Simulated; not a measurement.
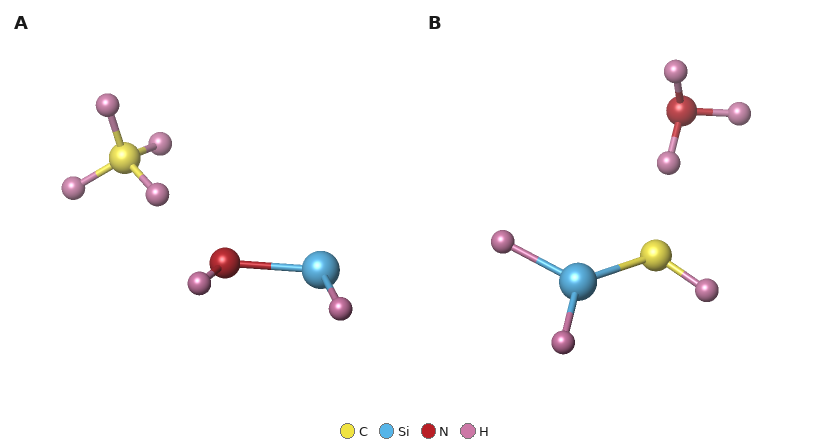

2 stationary structures of one formula. The species has charge −1 and is a spin singlet. Geometries: PBE-D4/def2-SVPD. Electronic energies: PBE-D4/def2-SVPD, without zero-point energy. No frequency run is at hand to confirm each as a minimum. Each is one conformer, not always the lowest.

### Which structure is the most stable?

A is lowest; B lies 40.4 kcal/mol above it.

Cost: of two timed runs behind this (inputs of 9 atoms), the shorter took 60 s of wall time and the longer 87 s, on 2 threads of Arm Neoverse V1. The hosts were shared with other jobs. The program was a development build.
